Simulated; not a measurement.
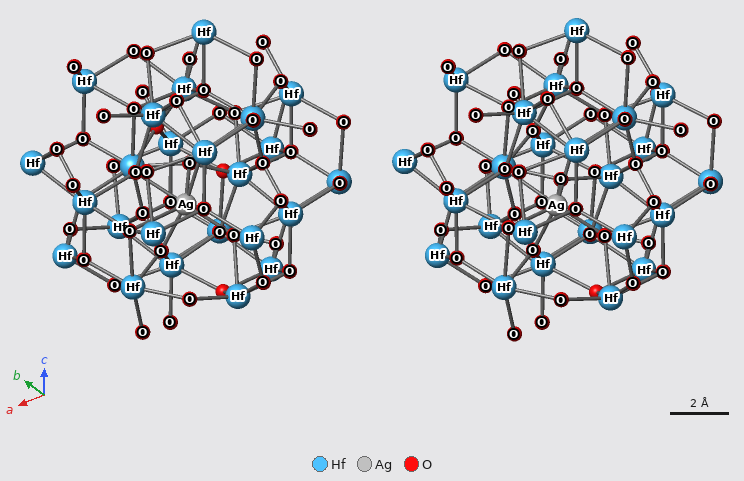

Two geometries of a defect cell of composition Hf$_{31}$AgO$_{64}$ (cell charge −1), drawn at one scale. One is the start of a relaxation, the other its converged end. Style: ball-and-stick. Shown: the atoms within 5.8 Å of the atom that moves most (axes of the cell of the calculation (origin shifted)), from a free direction.

These are results of DFT, PBEsol, PAW, plane waves, not measurements. Set-up: plane-wave cutoff 420 eV; k-point mesh 1 × 1 × 1; mesh shifted by (0.25, 0.25, 0.25); no spin polarisation; atoms relaxed in a fixed cell; force threshold 0.03 eV/Å; at most 80 steps.

Which one is relaxed?

Answer. The left one is the relaxed one. The largest move is that of an O atom, 0.68 Å along +c. By element the largest moves are O 0.68 Å, Ag 0.24 Å, Hf 0.12 Å. The cell doesn't change. Among the contacts that change: Ag–O 2.144 → 2.600 Å, Ag–O 2.254 → 2.671 Å, Ag–O 2.091 → 2.473 Å, Hf–O 2.243 → 2.076 Å. Among the angles between lasting bonds that change: Hf–O–Ag 124.7° → 105.7°, O–Ag–O 81.0° → 97.7°, Hf–O–Hf 126.6° → 141.8°. The energy falls by 2.839 eV per cell of the calculation in 7 geometry steps. The largest force component goes from 2.7 to 0.026 eV/Å. The run took 9.7 s on 1 × NVIDIA GB200 with 8 threads of Arm Neoverse-V2, peak memory 2.1 GiB.

Limits of the set-up: the cell is charged, on a uniform background, and energies carry no finite-size correction.
